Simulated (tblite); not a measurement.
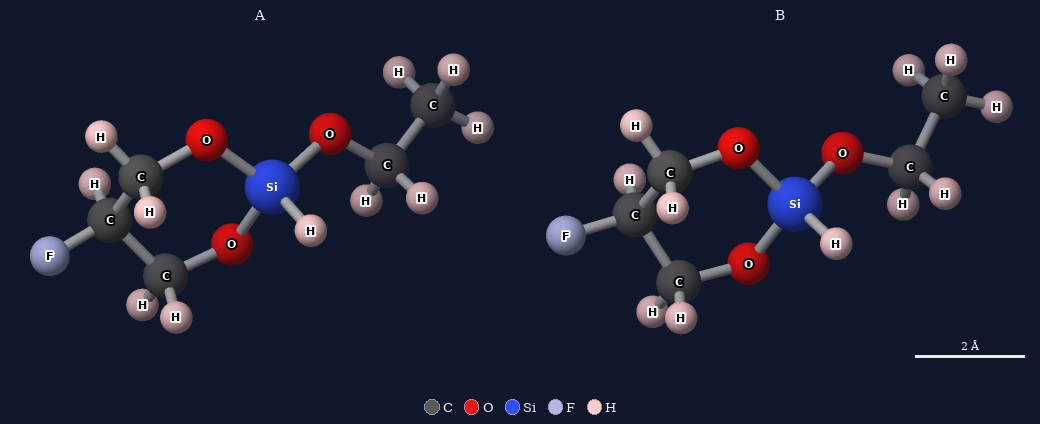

Two geometries of C5H11FO3Si, drawn at one scale. One is the start of a relaxation, the other its converged end. A ball-and-stick model, seen from a free direction.

All numbers below come from GFN2-xTB geometry optimisation, gas phase in tblite 0.8.0. 

Which of the two is the end point?

Answer. Structure B is the relaxed one. After 104 geometry steps the energy has fallen by 26.1 kJ/mol. The atom that moves furthest after the best rigid fit is an H atom (0.48 Å). By element the largest moves are H 0.48 Å, O 0.43 Å, F 0.40 Å, Si 0.33 Å, C 0.25 Å. Among the contacts that change: O–Si 1.658 → 1.595 Å, C–O 1.430 → 1.392 Å, H–Si 1.497 → 1.462 Å, O–Si 1.669 → 1.637 Å. Bond angles that change, for instance: C–O–Si 119.3° → 128.4°, O–Si–O 111.8° → 103.3°, O–Si–H 110.5° → 114.5°. Among other motions, torsion angles change about O–Si by about 20°.

Cost: the GFN2-xTB geometry optimisation behind this (21 atoms in its input) took 1.5 s (wall time) on one thread of Arm Neoverse N1, with a peak memory of 0.18 GiB. The host was shared with other jobs, which can slow a run.
